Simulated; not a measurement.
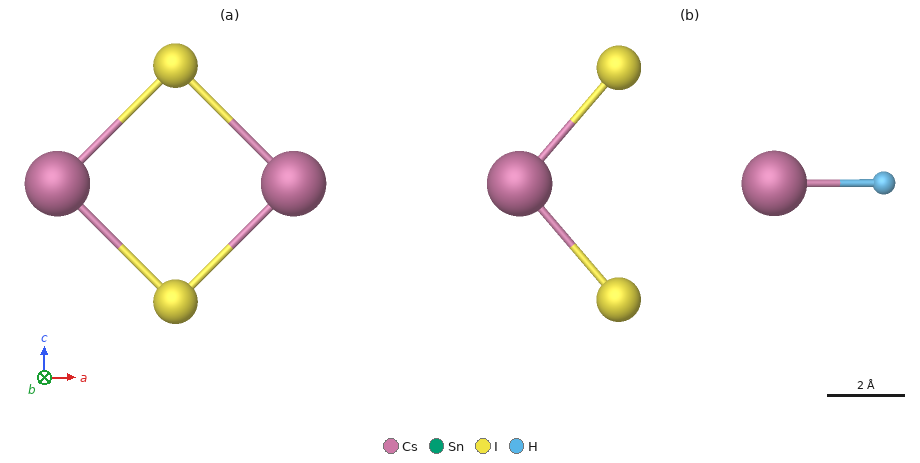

Left: perfect CsSnI3. Right: the same region with a pair of point defects, after relaxing the atoms in a supercell of 40 sites. A ball-and-stick model of the atoms within 5.4 Å of one point, in a slice 3.4 Å thick across the line of sight, seen along the b axis.

Theory: DFT, PBEsol, PAW, plane waves. Set-up: plane-wave cutoff 420 eV; k-point mesh 1 × 1 × 1; mesh shifted by (0.25, 0.25, 0.25); collinear spin. Fermi-Dirac smearing of 0.01 eV. The axes drawn are those of the host's conventional cell.

What kind of defect was made?

Answer. A caesium atom is replaced by hydrogen and an extra caesium atom is put between the host's atoms (an interstitial), the two sites 3.1 Å apart.

The charge state of the cell is 0.

What does the relaxation do around it?

Answer. The H atom ends with 1 I at 2.35 Å. The Cs atom starts at a place that has, in the undisturbed host, about 2 Cs at 3.07 to 3.09 Å, 4 I at 3.08 Å around it and ends with 1 H at 2.94 Å. Of the host's atoms, a caesium atom moves furthest from its site, by 0.67 Å. The H atom itself moves about 3.48 Å from where it was put, the exact value depending on how a shift of the host is counted. The Cs atom itself moves about 3.62 Å from where it was put, the exact value depending on how a shift of the host is counted. The cell's net moment is 1.00 μB.

The run behind this (41 atoms in its input, 2 SCF iterations) took 82 s on one NVIDIA H100 GPU, with 4 threads of AMD EPYC 7R13. The command was `dft run in.yaml --threads 4 --pin off --max-ram 61750MiB --runs-dir r --events-out ev --progress --plain --backend cuda --devices 0, --max-vram 37GiB`. The machine was shared, so the time is rough. The program was a development build.
